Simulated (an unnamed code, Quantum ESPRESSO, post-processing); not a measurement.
# Charging honeycomb SiGe, 1 layer, part 3 of 4

Aim: potential against charge for honeycomb SiGe, 1 layer facing a metal electrode, and the capacitance that follows.

Quantum ESPRESSO 7.5; plane-wave DFT, PBEsol, GBRV ultrasoft pseudopotentials; geometry by the unnamed code with PAW datasets.

So far. Step 3 (SCF with pw.x: charge -0.0405 e): Gauss's law asks for a slope of 180.95 q/A = -0.545 eV/Å in the gap; the run gives -0.545. Step 4 (SCF with pw.x: charge -0.0203 e): The electrode's potential over the Fermi level goes from 2.436 to 3.465 eV, the far face's from 4.302 to 4.368 eV.

**5. Self-consistent run**

q2.in reads:

```
&control
  prefix = 'q2'
  outdir = './out'
  pseudo_dir = './pseudo'
  calculation = 'scf'
  tprnfor = .true.
/
&system
  ibrav = 0
  nat = 2
  ntyp = 2
  ecutwfc = 40
  ecutrho = 200
  occupations = 'smearing'
  smearing = 'fd'
  degauss = 0.004
  assume_isolated = 'esm'
  esm_bc = 'bc3'
  tot_charge = 0.0
/
&electrons
  conv_thr = 1e-08
  mixing_beta = 0.4
  electron_maxstep = 120
  mixing_mode = 'local-TF'
  startingpot = 'file'
/
ATOMIC_SPECIES
  Ge  72.6300  ge_pbesol_v1.4.uspp.F.UPF
  Si  28.0850  si_pbesol_v1.uspp.F.UPF
CELL_PARAMETERS angstrom
  3.94116749013940 0.00000000000000 -0.00000000000000
  -1.97058374506970 3.41315116703008 -0.00000000000000
  -0.00000000000000 -0.00000000000000 16.58000000000000
ATOMIC_POSITIONS crystal
  Ge  0.666666666667 0.333333333333 0.163461514958
  Si  0.333333333333 0.666666666667 0.198420270326
K_POINTS automatic
  24 24 1 0 0 0
```

Command:

```bash
cp -r out/q1.save out/q2.save
OMP_NUM_THREADS=1 mpirun -n 4 pw.x -nk 4 -in q2.in > q2.out
```

The program printed:

```text
[banner, memory and clock lines left out]
Program PWSCF v.7.5 starts
[...]
Message from routine setup:
[...]
number of electrons       =        18.00
     number of Kohn-Sham states=           13
     kinetic-energy cutoff     =      40.0000  Ry
     charge density cutoff     =     200.0000  Ry
[...]
number of k points=    61  Fermi-Dirac smearing, width (Ry)=  0.0040
[...]
Dense  grid:    71901 G-vectors     FFT dimensions: (  36,  36, 144)
[...]
The initial density is read from file :
[...]
negative rho (up, down):  5.152E-04 0.000E+00
     Starting wfcs are   13 randomized atomic wfcs
[...]
negative rho (up, down):  4.758E-04 0.000E+00
[...]
estimated scf accuracy    <       0.00599640 Ry
[...]
negative rho (up, down):  4.584E-04 0.000E+00
[...]
estimated scf accuracy    <       0.00256211 Ry
[...]
negative rho (up, down):  2.244E-04 0.000E+00
[...]
estimated scf accuracy    <       0.00022710 Ry
[...]
negative rho (up, down):  2.237E-04 0.000E+00
[...]
estimated scf accuracy    <       0.00011083 Ry
[...]
negative rho (up, down):  2.208E-04 0.000E+00
[...]
estimated scf accuracy    <       0.00009049 Ry
[...]
negative rho (up, down):  1.926E-04 0.000E+00
[...]
estimated scf accuracy    <       0.00003598 Ry
[...]
negative rho (up, down):  1.917E-04 0.000E+00
[...]
estimated scf accuracy    <       0.00007880 Ry
[...]
negative rho (up, down):  1.930E-04 0.000E+00
[...]
estimated scf accuracy    <       0.00007619 Ry
[...]
negative rho (up, down):  2.695E-04 0.000E+00
[...]
estimated scf accuracy    <       0.00005249 Ry
[...]
negative rho (up, down):  3.697E-04 0.000E+00
[...]
estimated scf accuracy    <       0.00000841 Ry
[...]
negative rho (up, down):  3.638E-04 0.000E+00
[...]
estimated scf accuracy    <       0.00000852 Ry
[...]
negative rho (up, down):  3.805E-04 0.000E+00
[...]
estimated scf accuracy    <       0.00000121 Ry
[...]
negative rho (up, down):  4.232E-04 0.000E+00
[...]
estimated scf accuracy    <       0.00000167 Ry
[...]
negative rho (up, down):  5.128E-04 0.000E+00
[...]
estimated scf accuracy    <       0.00000051 Ry
[...]
negative rho (up, down):  5.166E-04 0.000E+00
[...]
estimated scf accuracy    <       0.00000050 Ry
[...]
negative rho (up, down):  5.242E-04 0.000E+00
[...]
estimated scf accuracy    <       0.00000013 Ry
[...]
negative rho (up, down):  5.271E-04 0.000E+00
[...]
the Fermi energy is    -4.6434 ev
!    total energy              =    -222.65249949 Ry
     estimated scf accuracy    <          5.5E-09 Ry
     smearing contrib. (-TS)   =      -0.00005448 Ry
     internal energy E=F+TS    =    -222.65244501 Ry
[...]
one-electron contribution =   -1787.52235995 Ry
     hartree contribution      =     900.28390796 Ry
     xc contribution           =     -61.72151395 Ry
     ewald contribution        =     726.30752094 Ry
     convergence has been achieved in  17 iterations
     negative rho (up, down):  5.271E-04 0.000E+00
[...]
Total force =     0.005538     Total SCF correction =     0.000446
[...]
```

Read from the output:

* Fermi energy: -4.643 eV
* vacuum line at the lower end of the cell, over the Fermi level: 4.567 eV
* slope of the potential above: 7.30e-4 eV/Å
* vacuum line at the upper end of the cell, over the Fermi level: 4.644 eV

The run needed 17 iterations to bring the estimated error under 1e-08 Ry.

The electrode's potential over the Fermi level goes from 3.465 to 4.644 eV, the far face's from 4.368 to 4.567 eV.

**6. SCF with pw.x: charge 0.0203 e**

q3.in, as its differences from the input of step 5:

```diff
@@ -1,3 +1,3 @@
 &control
-  prefix = 'q2'
+  prefix = 'q3'
   outdir = './out'
@@ -18,3 +18,3 @@
   esm_bc = 'bc3'
-  tot_charge = 0.0
+  tot_charge = 0.0203
 /
```

Command:

```bash
cp -r out/q2.save out/q3.save
OMP_NUM_THREADS=1 mpirun -n 4 pw.x -nk 4 -in q3.in > q3.out
```

The program printed:

```text
[banner, memory and clock lines left out]
Program PWSCF v.7.5 starts
[...]
Message from routine setup:
[...]
number of electrons       =        17.98
     number of Kohn-Sham states=           13
     kinetic-energy cutoff     =      40.0000  Ry
     charge density cutoff     =     200.0000  Ry
[...]
number of k points=    61  Fermi-Dirac smearing, width (Ry)=  0.0040
[...]
Dense  grid:    71901 G-vectors     FFT dimensions: (  36,  36, 144)
[...]
The initial density is read from file :
[...]
negative rho (up, down):  5.265E-04 0.000E+00
     Starting wfcs are   13 randomized atomic wfcs
[...]
negative rho (up, down):  4.611E-04 0.000E+00
[...]
estimated scf accuracy    <       0.00569196 Ry
[...]
negative rho (up, down):  4.127E-04 0.000E+00
[...]
estimated scf accuracy    <       0.00247614 Ry
[...]
negative rho (up, down):  2.350E-04 0.000E+00
[...]
estimated scf accuracy    <       0.00021809 Ry
[...]
negative rho (up, down):  2.321E-04 0.000E+00
[...]
estimated scf accuracy    <       0.00012143 Ry
[...]
negative rho (up, down):  1.987E-04 0.000E+00
[...]
estimated scf accuracy    <       0.00008781 Ry
[...]
negative rho (up, down):  1.870E-04 0.000E+00
[...]
estimated scf accuracy    <       0.00001691 Ry
[...]
negative rho (up, down):  1.916E-04 0.000E+00
[...]
estimated scf accuracy    <       0.00004386 Ry
[...]
negative rho (up, down):  3.730E-04 0.000E+00
[...]
estimated scf accuracy    <       0.00002726 Ry
[...]
negative rho (up, down):  4.313E-04 0.000E+00
[...]
estimated scf accuracy    <       0.00000578 Ry
[...]
negative rho (up, down):  4.968E-04 0.000E+00
[...]
estimated scf accuracy    <       0.00000617 Ry
[...]
negative rho (up, down):  5.166E-04 0.000E+00
[...]
estimated scf accuracy    <       0.00000020 Ry
[...]
negative rho (up, down):  5.223E-04 0.000E+00
[...]
estimated scf accuracy    <       0.00000018 Ry
[...]
negative rho (up, down):  5.234E-04 0.000E+00
[...]
estimated scf accuracy    <       0.00000017 Ry
[...]
negative rho (up, down):  5.325E-04 0.000E+00
[...]
estimated scf accuracy    <       0.00000023 Ry
[...]
negative rho (up, down):  5.345E-04 0.000E+00
[...]
estimated scf accuracy    <       0.00000001 Ry
[...]
negative rho (up, down):  5.339E-04 0.000E+00
[...]
estimated scf accuracy    <       0.00000001 Ry
[...]
negative rho (up, down):  5.373E-04 0.000E+00
[...]
the Fermi energy is    -5.8440 ev
!    total energy              =    -222.64462519 Ry
     estimated scf accuracy    <          3.9E-09 Ry
     smearing contrib. (-TS)   =      -0.00012560 Ry
     internal energy E=F+TS    =    -222.64449959 Ry
[...]
one-electron contribution =   -1786.20937162 Ry
     hartree contribution      =     898.96918463 Ry
     xc contribution           =     -61.71183355 Ry
     ewald contribution        =     726.30752094 Ry
     convergence has been achieved in  17 iterations
     negative rho (up, down):  5.373E-04 0.000E+00
[...]
Total force =     0.005607     Total SCF correction =     0.000467
[...]
```

This step gave:

```
Fermi energy                                                   : -5.844 eV
vacuum line at the lower end of the cell, over the Fermi level : 4.776 eV
slope of the potential above                                   : 0.2743 eV/Å
vacuum line at the upper end of the cell, over the Fermi level : 5.845 eV
```

The electrode's potential over the Fermi level goes from 4.644 to 5.845 eV, the far face's from 4.567 to 4.776 eV.

**7. Self-consistent run: charge 0.0405 e**

q4.in, as its differences from the input of step 6:

```diff
@@ -1,3 +1,3 @@
 &control
-  prefix = 'q3'
+  prefix = 'q4'
   outdir = './out'
@@ -18,3 +18,3 @@
   esm_bc = 'bc3'
-  tot_charge = 0.0203
+  tot_charge = 0.0405
 /
```

Command:

```bash
cp -r out/q3.save out/q4.save
OMP_NUM_THREADS=1 mpirun -n 4 pw.x -nk 4 -in q4.in > q4.out
```

The program printed:

```text
[banner, memory and clock lines left out]
Program PWSCF v.7.5 starts
[...]
Message from routine setup:
[...]
number of electrons       =        17.96
     number of Kohn-Sham states=           13
     kinetic-energy cutoff     =      40.0000  Ry
     charge density cutoff     =     200.0000  Ry
[...]
number of k points=    61  Fermi-Dirac smearing, width (Ry)=  0.0040
[...]
Dense  grid:    71901 G-vectors     FFT dimensions: (  36,  36, 144)
[...]
The initial density is read from file :
[...]
negative rho (up, down):  5.367E-04 0.000E+00
     Starting wfcs are   13 randomized atomic wfcs
[...]
negative rho (up, down):  4.637E-04 0.000E+00
[...]
estimated scf accuracy    <       0.00536865 Ry
[...]
negative rho (up, down):  4.250E-04 0.000E+00
[...]
estimated scf accuracy    <       0.00235784 Ry
[...]
negative rho (up, down):  2.173E-04 0.000E+00
[...]
estimated scf accuracy    <       0.00020155 Ry
[...]
negative rho (up, down):  2.138E-04 0.000E+00
[...]
estimated scf accuracy    <       0.00011799 Ry
[...]
negative rho (up, down):  2.049E-04 0.000E+00
[...]
estimated scf accuracy    <       0.00007626 Ry
[...]
negative rho (up, down):  1.973E-04 0.000E+00
[...]
estimated scf accuracy    <       0.00006626 Ry
[...]
negative rho (up, down):  2.854E-04 0.000E+00
[...]
estimated scf accuracy    <       0.00002999 Ry
[...]
negative rho (up, down):  3.601E-04 0.000E+00
[...]
estimated scf accuracy    <       0.00001505 Ry
[...]
negative rho (up, down):  4.621E-04 0.000E+00
[...]
estimated scf accuracy    <       0.00000066 Ry
[...]
negative rho (up, down):  4.700E-04 0.000E+00
[...]
estimated scf accuracy    <       0.00000034 Ry
[...]
negative rho (up, down):  5.370E-04 0.000E+00
[...]
estimated scf accuracy    <       0.00000010 Ry
[...]
negative rho (up, down):  5.378E-04 0.000E+00
[...]
estimated scf accuracy    <       0.00000011 Ry
[...]
negative rho (up, down):  5.415E-04 0.000E+00
[...]
estimated scf accuracy    <       0.00000002 Ry
[...]
negative rho (up, down):  5.462E-04 0.000E+00
[...]
the Fermi energy is    -6.9156 ev
!    total energy              =    -222.63513610 Ry
     estimated scf accuracy    <          3.8E-09 Ry
     smearing contrib. (-TS)   =      -0.00016552 Ry
     internal energy E=F+TS    =    -222.63497058 Ry
[...]
one-electron contribution =   -1784.88657100 Ry
     hartree contribution      =     897.64604416 Ry
     xc contribution           =     -61.70196468 Ry
     ewald contribution        =     726.30752094 Ry
     convergence has been achieved in  14 iterations
     negative rho (up, down):  5.462E-04 0.000E+00
[...]
Total force =     0.005663     Total SCF correction =     0.000345
[...]
```

This step gave:

```
Fermi energy                                                   : -6.916 eV
vacuum line at the lower end of the cell, over the Fermi level : 4.849 eV
slope of the potential above                                   : 0.5465 eV/Å
vacuum line at the upper end of the cell, over the Fermi level : 6.918 eV
```

The electrode's potential over the Fermi level goes from 5.845 to 6.918 eV, the far face's from 4.776 to 4.849 eV.

**8. Self-consistent run: charge 0.0811 e**

q5.in, as its differences from the input of step 7:

```diff
@@ -1,3 +1,3 @@
 &control
-  prefix = 'q4'
+  prefix = 'q5'
   outdir = './out'
@@ -18,3 +18,3 @@
   esm_bc = 'bc3'
-  tot_charge = 0.0405
+  tot_charge = 0.0811
 /
```

Command:

```bash
cp -r out/q4.save out/q5.save
OMP_NUM_THREADS=1 mpirun -n 4 pw.x -nk 4 -in q5.in > q5.out
```

The program printed:

```text
[banner, memory and clock lines left out]
Program PWSCF v.7.5 starts
[...]
Message from routine setup:
[...]
number of electrons       =        17.92
     number of Kohn-Sham states=           13
     kinetic-energy cutoff     =      40.0000  Ry
     charge density cutoff     =     200.0000  Ry
[...]
number of k points=    61  Fermi-Dirac smearing, width (Ry)=  0.0040
[...]
Dense  grid:    71901 G-vectors     FFT dimensions: (  36,  36, 144)
[...]
The initial density is read from file :
[...]
negative rho (up, down):  5.450E-04 0.000E+00
     Starting wfcs are   13 randomized atomic wfcs
[...]
negative rho (up, down):  4.881E-04 0.000E+00
[...]
estimated scf accuracy    <       0.02007262 Ry
[...]
negative rho (up, down):  6.882E-04 0.000E+00
[...]
estimated scf accuracy    <       0.00907909 Ry
[...]
negative rho (up, down):  2.060E-04 0.000E+00
[...]
estimated scf accuracy    <       0.00076185 Ry
[...]
negative rho (up, down):  1.792E-04 0.000E+00
[...]
estimated scf accuracy    <       0.00048580 Ry
[...]
negative rho (up, down):  7.950E-05 0.000E+00
[...]
estimated scf accuracy    <       0.00014492 Ry
[...]
negative rho (up, down):  6.636E-05 0.000E+00
[...]
estimated scf accuracy    <       0.00035242 Ry
[...]
negative rho (up, down):  1.561E-04 0.000E+00
[...]
estimated scf accuracy    <       0.00015814 Ry
[...]
negative rho (up, down):  3.685E-04 0.000E+00
[...]
estimated scf accuracy    <       0.00000431 Ry
[...]
negative rho (up, down):  3.186E-04 0.000E+00
[...]
estimated scf accuracy    <       0.00000313 Ry
[...]
negative rho (up, down):  4.726E-04 0.000E+00
[...]
estimated scf accuracy    <       0.00000240 Ry
[...]
negative rho (up, down):  5.202E-04 0.000E+00
[...]
estimated scf accuracy    <       0.00000145 Ry
[...]
negative rho (up, down):  5.579E-04 0.000E+00
[...]
estimated scf accuracy    <       0.00000025 Ry
[...]
negative rho (up, down):  5.577E-04 0.000E+00
[...]
estimated scf accuracy    <       0.00000005 Ry
[...]
negative rho (up, down):  5.572E-04 0.000E+00
[...]
estimated scf accuracy    <       0.00000004 Ry
[...]
negative rho (up, down):  5.626E-04 0.000E+00
[...]
estimated scf accuracy    <       0.00000001 Ry
[...]
negative rho (up, down):  5.607E-04 0.000E+00
[...]
the Fermi energy is    -9.0688 ev
!    total energy              =    -222.61125854 Ry
     estimated scf accuracy    <          4.6E-09 Ry
     smearing contrib. (-TS)   =      -0.00025678 Ry
     internal energy E=F+TS    =    -222.61100176 Ry
[...]
one-electron contribution =   -1782.19169606 Ry
     hartree contribution      =     894.95494215 Ry
     xc contribution           =     -61.68176879 Ry
     ewald contribution        =     726.30752094 Ry
     convergence has been achieved in  16 iterations
     negative rho (up, down):  5.607E-04 0.000E+00
[...]
Total force =     0.005307     Total SCF correction =     0.000515
[...]
```

Read from the output:

```
Fermi energy                                                   : -9.069 eV
vacuum line at the lower end of the cell, over the Fermi level : 4.965 eV
slope of the potential above                                   : 1.094 eV/Å
vacuum line at the upper end of the cell, over the Fermi level : 9.072 eV
```

The electrode's potential over the Fermi level goes from 6.918 to 9.072 eV, the far face's from 4.849 to 4.965 eV.

Gauss's law asks for a slope of 180.95 q/A = 1.091 eV/Å in the gap; the run gives 1.094.

Each curve counts from the Fermi level of its own run.

The runs together. The potential energy by z:

| z (Å) | potential at -0.0405 e (eV) | potential at -0.0203 e (eV) | potential at 0 e (eV) | potential at 0.0203 e (eV) | potential at 0.0405 e (eV) | potential at 0.0811 e (eV) |
| --- | --- | --- | --- | --- | --- | --- |
| -7.5 | 4.30 | 4.37 | 4.57 | 4.78 | 4.85 | 4.96 |
| -5.0 | 4.30 | 4.37 | 4.57 | 4.78 | 4.85 | 4.96 |
| -2.5 | 4.30 | 4.37 | 4.57 | 4.78 | 4.85 | 4.96 |
| 0.0 | 4.28 | 4.34 | 4.54 | 4.75 | 4.82 | 4.94 |
| 2.5 | -7.89 | -7.83 | -7.64 | -7.44 | -7.37 | -7.27 |
| 5.0 | 3.76 | 3.94 | 4.26 | 4.60 | 4.81 | 5.21 |
| 7.5 | 2.87 | 3.68 | 4.64 | 5.63 | 6.49 | 8.21 |

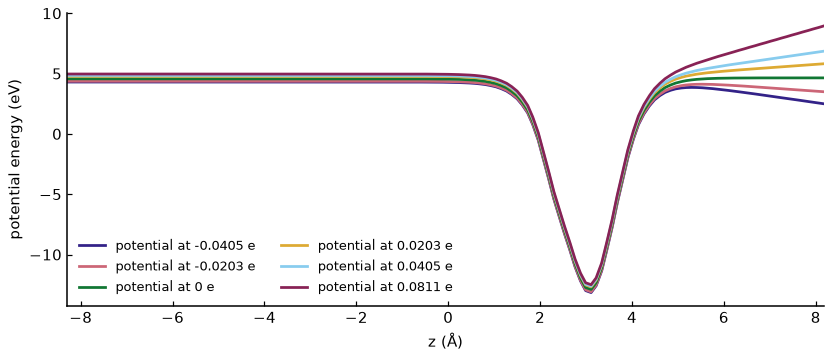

Potential energy, plotted against z.

**9. Potential against charge, and the capacitance**

Read from the output:

| Quantity | Value |
| --- | --- |
| mean capacitance (straight-line fit) | 2.162 μF/cm² |
| effective gap ε₀/C | 4.096 Å |

The electrode's potential less the Fermi level by charge of the slab:

| charge of the slab (1e13 e/cm²) | electrode's potential less the Fermi level (eV) |
| --- | --- |
| -3.01 | 2.44 |
| -1.51 | 3.46 |
| 0.00 | 4.64 |
| 1.51 | 5.85 |
| 3.01 | 6.92 |
| 6.03 | 9.07 |

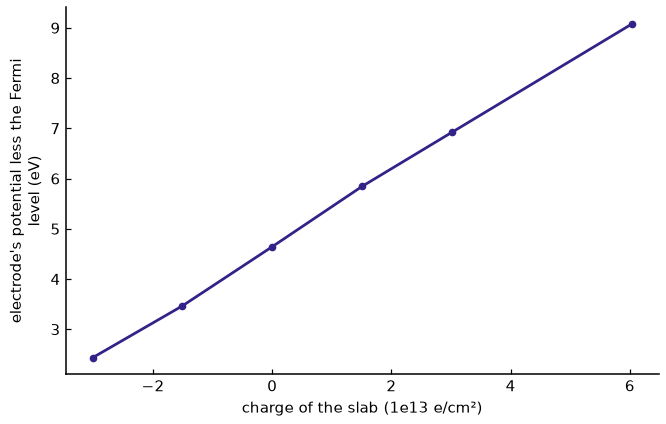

Electrode's potential less the Fermi level, plotted against charge of the slab.

Table of differential capacitance by charge of the slab:

| charge of the slab (1e13 e/cm²) | differential capacitance (μF/cm²) |
| --- | --- |
| -2.26 | 2.34 |
| -0.75 | 2.05 |
| 0.75 | 2.01 |
| 2.26 | 2.24 |
| 4.52 | 2.24 |

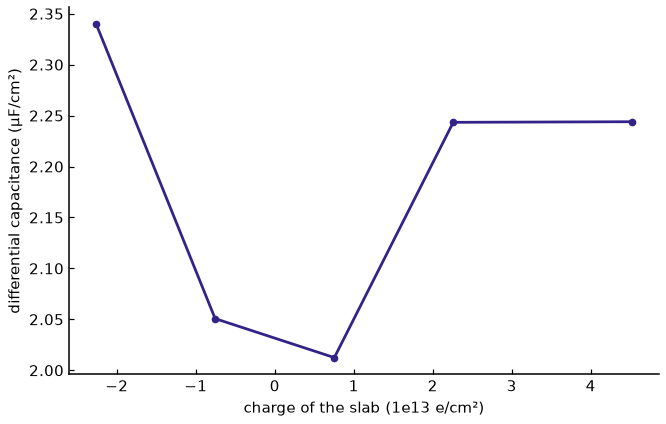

Differential capacitance against charge of the slab.

(Part 3 of 4 ends here.)

[Logs are printed without paths, hosts, clocks, repeated set-up lines and the standing remarks that a program may print on its own settings, such as how far it seeks lower states.]

[Hosts, paths, dates, database ids (printed as entryN), source tags and the programs' standing remarks are cut or masked in the printed files.]

[Maps of the electrostatic potential energy from the unnamed code leave out the sawtooth potential of an applied field or a dipole correction, so their vacuum need not be flat; planar profiles and work functions include it.]
